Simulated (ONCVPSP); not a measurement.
**Pseudopotential generation for Br: ONCV, LDA (Perdew-Wang 92)**

Task: generate the file, and judge it by its errors in other configurations, its logarithmic derivatives, its ghosts and its cutoff.

The numbers are computed with ONCVPSP 4.0.1 (LDA (Perdew-Wang 92), scalar-relativistic, spin-unpolarised reference atom).

## Step 1: Settings

Typed settings, in words:

```
element                 : bromine (Br, Z = 35)
type                    : optimised norm-conserving Vanderbilt (ONCV)
frozen core             : [Ne]
valence charge          : 25
reference configuration : 3s2 3p6 3d10 4s2 4p5
partial waves           : 3s+4s: rc 1.05 bohr, ncon 3, nbas 7, qcut 10.5 1/bohr, 2 projectors; 3p+4p: rc 0.80 bohr, ncon 4, nbas 8, qcut 17 1/bohr, 3 projectors, debl 0.7 Ha; 3d: rc 1.05 bohr, ncon 5, nbas 10, qcut 17 1/bohr, 3 projectors, debl 2.5 Ha; f scattering state at 0.24 Ha: rc 1.05 bohr, ncon 3, nbas 6, qcut 10.8 1/bohr, 2 projectors, debl 3.7 Ha
local potential         : polynomial inside 0.60 bohr (lpopt 4, dvloc0 0 Ha)
core correction         : polynomial model core, fcfact 0.2
```

An earlier all-electron run gives the scale for the radii.

All-electron outer shells of the reference configuration (LDA (PZ), scalar-relativistic, ld1.x):

| shell | level (eV) | outermost node (bohr) | outermost maximum (bohr) |
| --- | --- | --- | --- |
| 2s | -1730.55 | 0.06 | 0.16 |
| 2p | -1527.86 | – | 0.13 |
| 3s | -237.20 | 0.23 | 0.48 |
| 3p | -173.21 | 0.21 | 0.48 |
| 3d | -67.00 | – | 0.43 |
| 4s | -20.32 | 0.67 | 1.41 |
| 4p | -8.01 | 0.70 | 1.66 |

## Step 2: The generation run

The input, Br.dat:

```
# ATOM AND REFERENCE CONFIGURATION
# atsym  z   nc   nv     iexc    psfile
  Br 35.00    3    5  -001012      upf
#
#   n    l    f
    1    0    2.00
    2    0    2.00
    2    1    6.00
    3    0    2.00
    3    1    6.00
    3    2   10.00
    4    0    2.00
    4    1    5.00
#
# PSEUDOPOTENTIAL AND OPTIMIZATION
# lmax
    3
#
#   l,   rc,      ep,       ncon, nbas, qcut
    0    1.05    0.00    3    7   10.50
    1    0.80    0.00    4    8   17.00
    2    1.05    0.00    5   10   17.00
    3    1.05    0.24    3    6   10.80
#
# LOCAL POTENTIAL
# lloc, lpopt,  rc(5),   dvloc0
    4    4    0.60    0.00
#
# VANDERBILT-KLEINMAN-BYLANDER PROJECTORs
# l, nproj, debl
    0    2    0.30
    1    3    0.70
    2    3    2.50
    3    2    3.70
#
# MODEL CORE CHARGE
# icmod, fcfact, rcfact
    1    0.20    0.00
#
# LOG DERIVATIVE ANALYSIS
# epsh1, epsh2, depsh
  -10.00    5.00    0.04
#
# OUTPUT GRID
# rlmax, drl
    6.00    0.01
#
# TEST CONFIGURATIONS
# ncnf
    4
# nvcnf
#   n    l    f
    5
    3    0    2.00
    3    1    6.00
    3    2   10.00
    4    0    2.00
    4    1    4.00
#
    5
    3    0    2.00
    3    1    6.00
    3    2   10.00
    4    0    2.00
    4    1    3.00
#
    5
    3    0    2.00
    3    1    6.00
    3    2   10.00
    4    0    2.00
    4    1    2.00
#
    5
    3    0    2.00
    3    1    6.00
    3    2   10.00
    4    0    2.00
    4    1    1.00
#
```

Launch:

```bash
oncvpsp.x < Br.dat > Br.out
```

Output in Br.out (without the consistency checks and plot data):

```text
ONCVPSP  (Optimized Norm-Conservinng Vanderbilt PSeudopotential)
scalar-relativistic version 4.0.1

#   n    l    f        energy (Ha)
    1    0    2.00    -4.8861623E+02
    2    0    2.00    -6.3596222E+01
    2    1    6.00    -5.6147416E+01
    3    0    2.00    -8.7166957E+00
    3    1    6.00    -6.3652385E+00
    3    2   10.00    -2.4621334E+00
    4    0    2.00    -7.4674844E-01
    4    1    5.00    -2.9408599E-01

Reference configufation results
  iterations    24
  all-electron total energy (Ha)   -2.60311556D+03

Begin loop to  construct optimized pseudo wave functions
and semi-local pseudopoentials for all angular momenta

Calculating optimized projector #   1

 for l=   0

    Fraction of norm inside rc  0.979630
    Optimizing pswf for qcut=  10.52 a_B^-1,  ecut=  55.28 Ha
    Residual kinetic energy error=  3.34D-06 Ha

    Energy error per electron        Cutoff
         Ha          eV             Ha
         0.01000     0.27211       22.40
         0.00100     0.02721       28.00
         0.00010     0.00272       32.44
         0.00001     0.00027       48.14

Calculating optimized projector #   2

 for l=   0

    Fraction of norm inside rc  0.125783
    Optimizing pswf for qcut=  10.52 a_B^-1,  ecut=  55.28 Ha
    Residual kinetic energy error=  2.47D-05 Ha

    Energy error per electron        Cutoff
         Ha          eV             Ha
         0.01000     0.27211       18.86
         0.00100     0.02721       25.87
         0.00010     0.00272       48.04
         0.00001     0.00027       90.21

   Wellstate for l =  1  n =  5
     eigenvalue =   0.4059
     asymptotic potential =   0.9059
     half-point radius =  5.5546

Calculating optimized projector #   1

 for l=   1

    Fraction of norm inside rc  0.858518
    Optimizing pswf for qcut=  16.98 a_B^-1,  ecut= 144.18 Ha
    Residual kinetic energy error=  1.59D-07 Ha

    Energy error per electron        Cutoff
         Ha          eV             Ha
         0.01000     0.27211       62.42
         0.00100     0.02721       77.66
         0.00010     0.00272       90.07
         0.00001     0.00027      100.20

Calculating optimized projector #   2

 for l=   1

    Fraction of norm inside rc  0.034113
    Optimizing pswf for qcut=  16.98 a_B^-1,  ecut= 144.18 Ha
    Residual kinetic energy error=  2.24D-07 Ha

    Energy error per electron        Cutoff
         Ha          eV             Ha
         0.01000     0.27211       47.29
         0.00100     0.02721       63.78
         0.00010     0.00272       77.60
         0.00001     0.00027       88.72

Calculating optimized projector #   3

 for l=   1

    Fraction of norm inside rc  0.012770
    Optimizing pswf for qcut=  16.98 a_B^-1,  ecut= 144.18 Ha
    Residual kinetic energy error=  9.56D-08 Ha

    Energy error per electron        Cutoff
         Ha          eV             Ha
         0.01000     0.27211       40.67
         0.00100     0.02721       57.97
         0.00010     0.00272       72.29
         0.00001     0.00027       84.56

   Wellstate for l =  2  n =  4
     eigenvalue =   0.0379
     asymptotic potential =   0.5379
     half-point radius = 48.1566

   Wellstate for l =  2  n =  5
     eigenvalue =   2.5379
     asymptotic potential =   3.0379
     half-point radius =  2.7217

Calculating optimized projector #   1

 for l=   2

    Fraction of norm inside rc  0.927989
    Optimizing pswf for qcut=  16.98 a_B^-1,  ecut= 144.21 Ha
    Residual kinetic energy error=  1.96D-06 Ha

    Energy error per electron        Cutoff
         Ha          eV             Ha
         0.01000     0.27211       99.45
         0.00100     0.02721      115.27
         0.00010     0.00272      127.30
         0.00001     0.00027      136.54

Calculating optimized projector #   2

 for l=   2

    Fraction of norm inside rc  0.000115
    Optimizing pswf for qcut=  16.98 a_B^-1,  ecut= 144.21 Ha
    Residual kinetic energy error=  2.90D-09 Ha

    Energy error per electron        Cutoff
         Ha          eV             Ha
         0.01000     0.27211        0.12
         0.00100     0.02721       36.52
         0.00010     0.00272       69.09
         0.00001     0.00027       93.36

Calculating optimized projector #   3

 for l=   2

    Fraction of norm inside rc  0.064358
    Optimizing pswf for qcut=  16.98 a_B^-1,  ecut= 144.21 Ha
    Residual kinetic energy error=  4.18D-06 Ha

    Energy error per electron        Cutoff
         Ha          eV             Ha
         0.01000     0.27211       92.18
         0.00100     0.02721      112.46
         0.00010     0.00272      128.22
         0.00001     0.00027      139.70

   Wellstate for l =  3  n =  4
     eigenvalue =   0.2400
     asymptotic potential =   0.7400
     half-point radius = 13.1854

   Wellstate for l =  3  n =  5
     eigenvalue =   3.9400
     asymptotic potential =   4.4400
     half-point radius =  2.5272

Calculating optimized projector #   1

 for l=   3

    Fraction of norm inside rc  0.000021
    Optimizing pswf for qcut=  10.79 a_B^-1,  ecut=  58.24 Ha
    Residual kinetic energy error=  1.04D-08 Ha

    Energy error per electron        Cutoff
         Ha          eV             Ha
         0.01000     0.27211        0.56
         0.00100     0.02721        1.39
         0.00010     0.00272        5.09
         0.00001     0.00027       15.95

Calculating optimized projector #   2

 for l=   3

    Fraction of norm inside rc  0.098782
    Optimizing pswf for qcut=  10.79 a_B^-1,  ecut=  58.24 Ha
    Residual kinetic energy error=  3.45D-04 Ha

    Energy error per electron        Cutoff
         Ha          eV             Ha
         0.01000     0.27211       37.78
         0.00100     0.02721       52.55
         0.00010     0.00272       65.96
         0.00001     0.00027      143.81

Construct Vanderbilt / Kleinmman-Bylander projectors

B matrix Hermiticity error, ll=   0
   1   2    2.1072E-03

  Orthonormal projector coefficients  1.6524E+01  3.8549E+00

B matrix Hermiticity error, ll=   1
   1   2    1.2511E-03
   1   3   -8.6420E-04
   2   3    2.5649E-05

  Orthonormal projector coefficients  5.6503E+01  6.3217E+00  1.6631E+00

B matrix Hermiticity error, ll=   2
   1   2    2.0198E-05
   1   3   -7.9323E-04
   2   3    6.3907E-06

  Orthonormal projector coefficients -2.3757E+01 -1.0939E+01 -2.6113E+00

B matrix Hermiticity error, ll=   3
   1   2    1.8069E-06

  Orthonormal projector coefficients -8.2859E+00 -6.1329E+00

Model core correction analysis
  based on d2Exc/dn_idn_j

d2excae - all-electron derivatives

   -4.841648D-02   -4.612467D-02   -3.984906D-02   -3.758292D-03
   -2.153521D-03
   -4.612474D-02   -4.522238D-02   -3.915936D-02   -3.842537D-03
   -2.240101D-03
   -3.984924D-02   -3.915948D-02   -3.925098D-02   -3.894854D-03
   -2.194599D-03
   -3.758327D-03   -3.842568D-03   -3.894881D-03   -1.454880D-03
   -6.826927D-04
   -2.153546D-03   -2.240124D-03   -2.194620D-03   -6.826982D-04
   -3.362517D-04

d2excps - pseudofunction derivatives with no core correction

   -6.100336D-02   -4.984504D-02   -4.349191D-02   -5.685927D-03
   -2.820385D-03
   -4.984573D-02   -4.783702D-02   -4.447891D-02   -4.308204D-03
   -2.536952D-03
   -4.349217D-02   -4.447896D-02   -4.273297D-02   -3.852461D-03
   -2.368190D-03
   -5.686399D-03   -4.308247D-03   -3.852488D-03   -1.690367D-03
   -7.428844D-04
   -2.820485D-03   -2.536984D-03   -2.368215D-03   -7.428900D-04
   -3.618203D-04

rms 2nd derivative error    3.448321E-03

Polynomial model core charge

d2excps - pseudofunction derivatives with core correction

   -4.538645D-02   -4.330961D-02   -4.015657D-02   -3.865610D-03
   -2.288538D-03
   -4.330957D-02   -4.416472D-02   -4.226525D-02   -3.587151D-03
   -2.249065D-03
   -4.015654D-02   -4.226526D-02   -4.123846D-02   -3.502755D-03
   -2.200841D-03
   -3.865635D-03   -3.587173D-03   -3.502777D-03   -1.476111D-03
   -6.835025D-04
   -2.288558D-03   -2.249086D-03   -2.200862D-03   -6.835080D-04
   -3.389514D-04

rms 2nd derivative error    1.415331E-03

Pseudoatom total energy -410.206690

Diagnostic tests using Vanderbilt-Kleinman-Bylander pseudopotentials
  1 or more projectors used as specified by nproj input data

   l    rcore       rmatch      e in        delta e   norm test  slope test

   0   1.0556448   1.0876965  -8.7166957   0.0000342   1.0004237   1.0003728
   0   1.0556448   1.0876965  -0.7467484   0.0000366   1.0000872   1.0000211

   1   0.8016978   0.8260391  -6.3652385   0.0000258   1.0003476   1.0004066
   1   0.8016978   0.8260391  -0.2940860   0.0000611   1.0002799   1.0002042
   1   0.8016978   0.8260391   0.4059140   0.0004433   1.0008202   1.0008202

   2   1.0556448   1.0876965  -2.4621334  -0.0000314   1.0002900   1.0003194
   2   1.0556448   1.0876965   0.0378666   0.0000257   1.0004713   1.0004713
   2   1.0556448   1.0876965   2.5378666   0.0000766   1.0004538   1.0004538

   3   1.0556448   1.0876965   0.2400000  -0.0000731   1.0001016   1.0001016
   3   1.0556448   1.0876965   3.9400000   0.0000997   1.0002503   1.0002503

 Testing for bound ghosts
   n   l    E NL Schr. Eq   E Basis Diag.   E Cutoff

   1   0       -8.716662       -8.716651    171.43
   2   0       -0.746712       -0.683781    171.43

   2   1       -6.365213       -6.365121    616.05
   3   1       -0.294025        0.280450    616.05

   3   2       -2.462165       -2.462088    609.22

 Testing for highly-localized positive-energy ghosts
       l    <radius>/rc     E Basis Diag.   E Cutoff

Test configuration 0

   n   l     f        eae           eps        diff
   1   0  2.0000 -488.61623129
   2   0  2.0000  -63.59622155
   2   1  6.0000  -56.14741622
   3   0  2.0000   -8.71669569   -8.71666153    3.42D-05
   3   1  6.0000   -6.36523848   -6.36521268    2.58D-05
   3   2 10.0000   -2.46213337   -2.46216473   -3.14D-05
   4   0  2.0000   -0.74674844   -0.74671179    3.66D-05
   4   1  5.0000   -0.29408599   -0.29402487    6.11D-05

    Total energies and differences
      AE_ref= -2.60311556D+03  AE_tst= -2.60311556D+03  dif=  0.00D+00
      PS_ref= -4.10206690D+02  PS_tst= -4.10206690D+02  dif= -1.06D-11
      PSP excitation error=  1.06D-11

Test configuration 1

   n   l     f        eae           eps        diff
   1   0  2.0000 -489.03448699
   2   0  2.0000  -64.01094848
   2   1  6.0000  -56.56263978
   3   0  2.0000   -9.12914438   -9.12924345   -9.91D-05
   3   1  6.0000   -6.77757650   -6.77752985    4.66D-05
   3   2 10.0000   -2.87380295   -2.87378531    1.76D-05
   4   0  2.0000   -1.12422470   -1.12417029    5.44D-05
   4   1  4.0000   -0.64797327   -0.64788166    9.16D-05

    Total energies and differences
      AE_ref= -2.60311556D+03  AE_tst= -2.60264869D+03  dif=  4.67D-01
      PS_ref= -4.10206690D+02  PS_tst= -4.09739805D+02  dif=  4.67D-01
      PSP excitation error= -6.87D-06

Test configuration 2

   n   l     f        eae           eps        diff
   1   0  2.0000 -489.52047698
   2   0  2.0000  -64.49022595
   2   1  6.0000  -57.04283281
   3   0  2.0000   -9.60387381   -9.60441766   -5.44D-04
   3   1  6.0000   -7.25207254   -7.25207357   -1.03D-06
   3   2 10.0000   -3.34706733   -3.34698561    8.17D-05
   4   0  2.0000   -1.54601324   -1.54596402    4.92D-05
   4   1  3.0000   -1.04476420   -1.04464153    1.23D-04

    Total energies and differences
      AE_ref= -2.60311556D+03  AE_tst= -2.60180562D+03  dif=  1.31D+00
      PS_ref= -4.10206690D+02  PS_tst= -4.08896701D+02  dif=  1.31D+00
      PSP excitation error= -4.76D-05

Test configuration 3

   n   l     f        eae           eps        diff
   1   0  2.0000 -490.06524433
   2   0  2.0000  -65.02466228
   2   1  6.0000  -57.57865758
   3   0  2.0000  -10.13109651  -10.13246581   -1.37D-03
   3   1  6.0000   -7.77891541   -7.77905005   -1.35D-04
   3   2 10.0000   -3.87206153   -3.87189456    1.67D-04
   4   0  2.0000   -2.00278712   -2.00277767    9.45D-06
   4   1  2.0000   -1.47594795   -1.47579525    1.53D-04

    Total energies and differences
      AE_ref= -2.60311556D+03  AE_tst= -2.60054808D+03  dif=  2.57D+00
      PS_ref= -4.10206690D+02  PS_tst= -4.07639082D+02  dif=  2.57D+00
      PSP excitation error= -1.22D-04

Test configuration 4

   n   l     f        eae           eps        diff
   1   0  2.0000 -490.66333507
   2   0  2.0000  -65.60844083
   2   1  6.0000  -58.16434395
   3   0  2.0000  -10.70465346  -10.70728059   -2.63D-03
   3   1  6.0000   -8.35192411   -8.35229062   -3.67D-04
   3   2 10.0000   -4.44256646   -4.44228782    2.79D-04
   4   0  2.0000   -2.48823087   -2.48831019   -7.93D-05
   4   1  1.0000   -1.93546357   -1.93528447    1.79D-04

    Total energies and differences
      AE_ref= -2.60311556D+03  AE_tst= -2.59884478D+03  dif=  4.27D+00
      PS_ref= -4.10206690D+02  PS_tst= -4.05935667D+02  dif=  4.27D+00
      PSP excitation error= -2.42D-04
```

Wall time 7 s (1 thread of Intel Xeon Platinum 8488C, shared host).

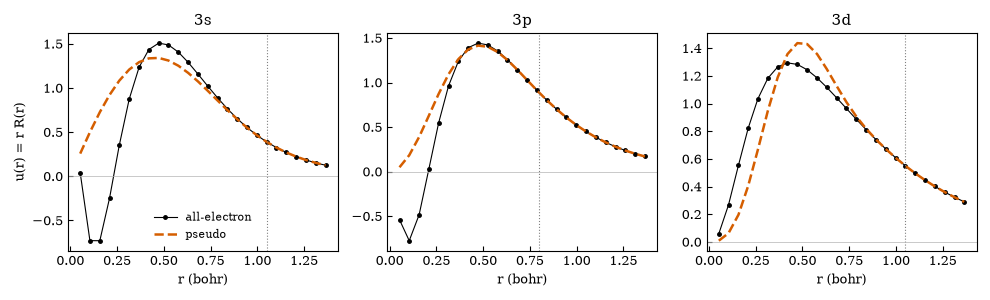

All-electron and pseudo partial waves (3s, 3p, 3d), with the matching radii dotted. The curves join 26 sampled radii, too few to resolve the innermost nodes.

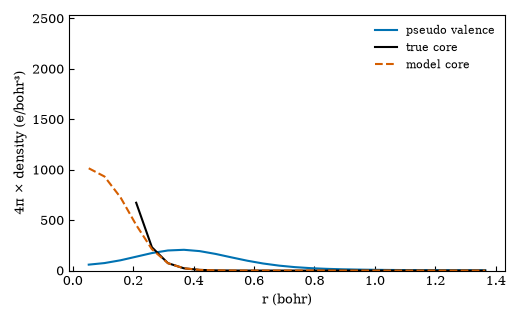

Valence density, true core and model core. The true core is left out near the nucleus, where the program caps it.

## Step 3: Transferability, from the output's test configurations

Excitation and ionisation energies from 3s2 3p6 3d10 4s2 4p5, with the error of the potential.

```csv
valence configuration,charge,ΔE all-electron (eV),error AE − PS (meV)
3s2 3p6 3d10 4s2 4p4,+1,12.704,-0.2
3s2 3p6 3d10 4s2 4p3,+2,35.645,-1.3
3s2 3p6 3d10 4s2 4p2,+3,69.865,-3.3
3s2 3p6 3d10 4s2 4p1,+4,116.214,-6.6
```

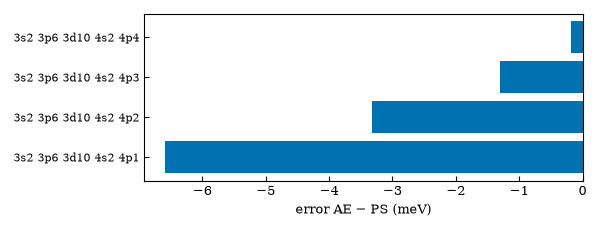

Error of the potential in each test configuration.

## Step 4: Logarithmic derivatives

Taken from the files of the generation run. The phase is arctan(r·R′/R) of the radial function R, unwrapped, with energies in Ha. A pole is an energy at which the radial function vanishes at the test radius. The pseudo phase is shifted by a multiple of π to meet the all-electron one at the reference energy. Levels narrower than the energy grid can be missing from the poles. The last column is the largest difference on the grid between −0.5 and +0.5 Ha.

| channel | radius (bohr) | reference (Ha) | poles AE | poles PS | window around the reference with phases within 0.05 rad (Ha) | largest difference near zero (rad) |
| --- | --- | --- | --- | --- | --- | --- |
| s | 1.07 | -0.75 | -8.23 | -8.23 | the whole range | 0.000 |
| p | 0.81 | -0.29 | -3.36 | -3.36 | the whole range | 0.000 |
| d | 1.07 | -2.46 | -1.73 | -1.73 | the whole range | 0.000 |
| f | 1.07 | 0.24 | none | none | the whole range | 0.000 |

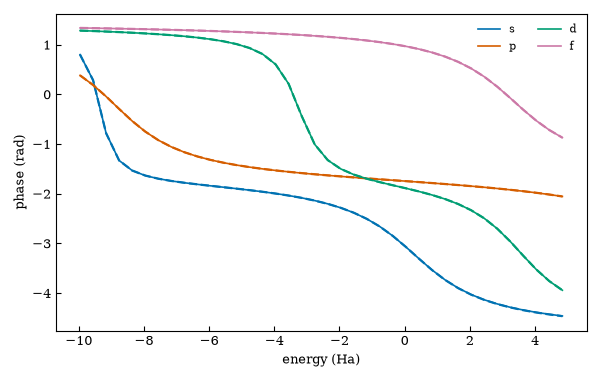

Phases by channel: all-electron solid, pseudo dashed.

## Step 5: Plane-wave cutoff and ghosts

Read off the output, the cutoffs (Ha) at which the residual kinetic energy of the hardest occupied pseudo-wave falls to 1 and 0.1 mHa per electron: 115 Ha and 127 Ha.

The program's own ghost test: no bound ghost flagged; no localised positive-energy state flagged.

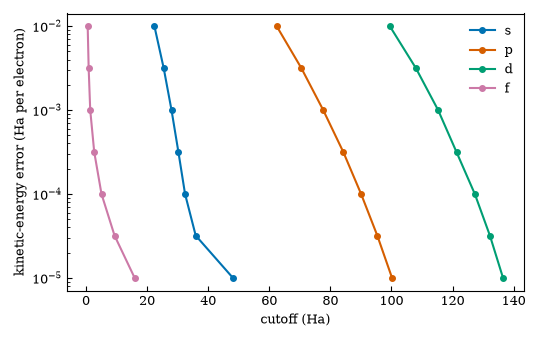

Convergence profile of the first projector's wave in each channel.

## Step 6: Outcome

| quantity | value |
| --- | --- |
| cutoffs for 1 and 0.1 mHa per electron, occupied waves | 115 Ha and 127 Ha |
| bound ghosts | none found |
| GHOST(+) flags | none at low energy |
| largest test error (AE − PS) | -6.6 meV, for 3s2 3p6 3d10 4s2 4p1 |
| largest phase difference near zero energy, channels read | 0.000 rad |
| rms error of d²Exc/dn², without and with the model core | 3.45 and 1.42 mHa |

In words: By total energies transferability is good: the largest error is 6.6 meV on 116.2 eV, for 3s2 3p6 3d10 4s2 4p1. The potential is very hard: the looser tolerance needs 115 Ha. At the looser tolerance the 3d wave is the slowest; 3p needs 78 Ha. The program's ghost test flags no bound state. Near zero energy the phases of the channels with partial waves agree within 0.001 rad.
